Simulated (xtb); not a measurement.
**Geometry relaxation of C₃H₁₁GaS (part 4 of 4)**

C₃H₁₁GaS; GFN2-xTB (xtb 6.7.1). 

Geometry of the input (Å):
```
C  0.1171  1.9919  -0.7764
Ga 1.3257  1.0357  0.5658
S  0.2083  -1.2208  1.0800
C  0.5054  -1.7916  -0.5823
C  -1.5841  -0.6392  0.8791
H  -0.8810  2.3191  -0.4466
H  0.6846  2.8408  -1.1823
H  -0.0967  1.4455  -1.6323
H  1.2099  1.5497  2.0833
H  2.6261  0.3697  0.1594
H  0.2898  -1.0825  -1.4021
H  -0.2200  -2.6509  -0.7494
H  1.4789  -2.2804  -0.6231
H  -1.8614  -0.0344  1.6714
H  -2.1936  -1.5350  0.8717
H  -1.6990  0.0033  -0.0232
```

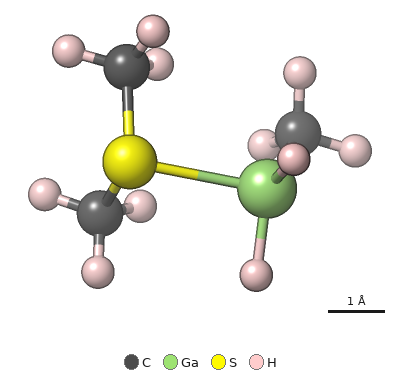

**Figure 1.** The geometry at step 13 of the log (ball-and-stick view, seen at a tilt).

### Trajectory as extended XYZ, continued
```
16
Properties=species:S:1:pos:R:3 step=12 energy=-447.47332
C     0.1272    1.9809   -0.7928
Ga    1.2738    1.0479    0.5823
S     0.1462   -1.1591    1.0563
C     0.4568   -1.8536   -0.5898
C    -1.5864   -0.6494    0.8604
H    -0.8262    2.3375   -0.3851
H     0.6626    2.8734   -1.1339
H    -0.0926    1.3961   -1.6940
H     1.2892    1.5727    2.0464
H     2.6155    0.3924    0.1318
H     0.3568   -1.0782   -1.3483
H    -0.2380   -2.6692   -0.7695
H     1.4770   -2.2277   -0.5813
H    -1.8392   -0.0532    1.7328
H    -2.2129   -1.5359    0.8203
H    -1.7000   -0.0539   -0.0424
16
Properties=species:S:1:pos:R:3 step=13 energy=-447.47342
C     0.1267    1.9805   -0.7913
Ga    1.2747    1.0475    0.5821
S     0.1465   -1.1569    1.0558
C     0.4571   -1.8538   -0.5894
C    -1.5864   -0.6489    0.8588
H    -0.8257    2.3371   -0.3818
H     0.6623    2.8726   -1.1331
H    -0.0948    1.3969   -1.6926
H     1.2909    1.5741    2.0450
H     2.6163    0.3924    0.1311
H     0.3582   -1.0795   -1.3493
H    -0.2391   -2.6685   -0.7675
H     1.4770   -2.2292   -0.5807
H    -1.8407   -0.0527    1.7307
H    -2.2116   -1.5363    0.8194
H    -1.7017   -0.0545   -0.0443
```

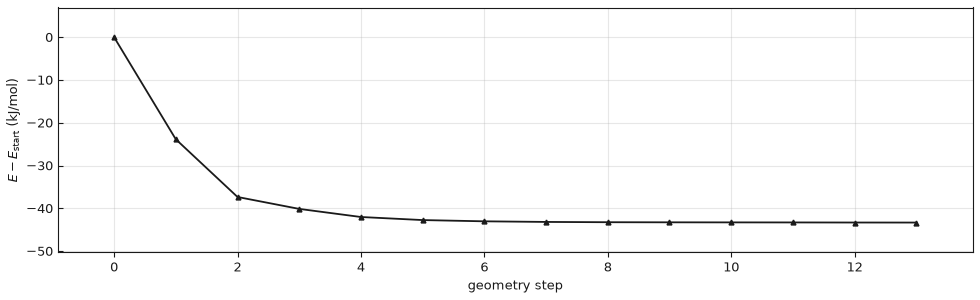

**Figure 2.** Progress of the relaxation, step by step (steps are counted from 0).

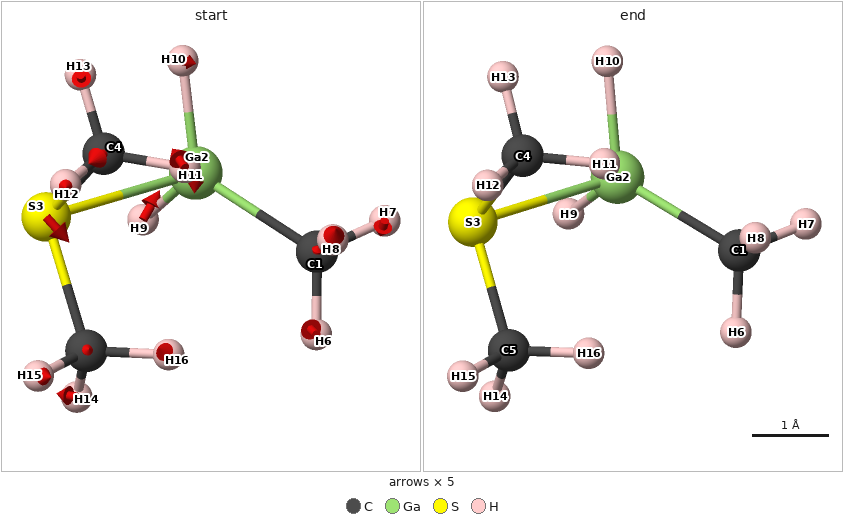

**Figure 3.** Before (left) and after (right) the relaxation, at one scale (ball-and-stick view, seen at a tilt). The red arrows give the displacements, magnified 5 times. After 13 geometry steps the energy has fallen by 43.3 kJ/mol. The atom that moves furthest after the best rigid fit is H9 (0.093 Å). Largest moves by element: H 0.093 Å, S 0.092 Å, C 0.079 Å, Ga 0.055 Å. Among the contacts that change: S3–C5 1.895 → 1.817 Å, C1–H8 1.038 → 1.096 Å, C5–H14 1.035 → 1.086 Å, Ga2–H9 1.606 → 1.555 Å. Among the angles that change: H12–C4–H13 103.0° → 110.1°, S3–C4–H11 117.0° → 110.1°, H11–C4–H12 104.6° → 111.1°. (Atoms are counted from 1 in the order of the input.)

### Summary

```csv
quantity,value
outcome,converged
electrons treated,32
total energy,−16.444345 hartree
dispersion energy,−0.010964 hartree
basis functions,43
HOMO,−10.58 eV
LUMO,−6.39 eV
dipole moment,5.35 D
peak memory,0.071 GiB
```

### Notes

Settings noted for this run: method = gfn2-xtb; task = optimise; x = {"model_hessian": "swart"}; opt_level = normal; partner = base.

The xtb run behind this (16 atoms in its input) needed 0.11 s (wall time) on one thread of Intel Xeon 6975P-C (Granite Rapids). The command was `xtb geom.xyz --opt normal --gfn 2 -I input.inp -c 0 | tee run.log`. The host was shared with other jobs, which can slow a run.
